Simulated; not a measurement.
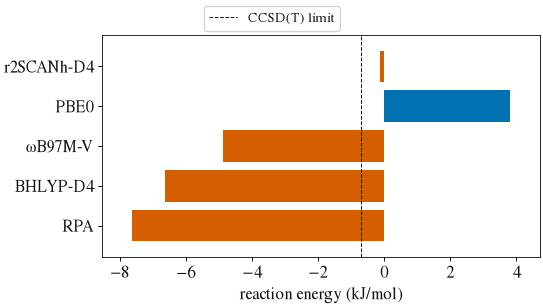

Electronic reaction energy of CH₅ClSeSi (C[Se][SiH2]Cl) + C₂H₇N (CCN) → C₂H₈ClNSi (CCN[SiH2]Cl) + CH₄Se (C[SeH]) (SMILES in brackets) at several levels (functionals in def2-TZVPP unless a basis is named), isolated molecules at PBE0-D4 triple-zeta geometries, minima by their frequencies, no zero-point or thermal terms. The line is frozen-core CCSD(T) at the basis limit (MP2 extrapolated from triple and quadruple zeta, plus CCSD(T) less MP2 in a smaller set). RPA holds a correlation term that converges slowly with the basis, so part of the distance to the limit is basis error. No dispersion term is added to PBE0. The limit lies 4.7 kJ/mol from CCSD(T)/def2-TZVPP, so the line itself is uncertain by a part of that.

> Which level comes closest to the line (CCSD(T) limit), and which misses most?

Closest r2SCANh-D4 (−0.1 kJ/mol), against −0.7 kJ/mol; farthest RPA (−7.6 kJ/mol).

> What range do the values span, the line included?

From −7.6 kJ/mol (RPA) to 3.8 kJ/mol (PBE0).

Known limits of this run: no scalar relativity up to krypton; outer-core shells are correlated without core-valence functions, which makes the correlated values less sure; one conformer of each flexible molecule.
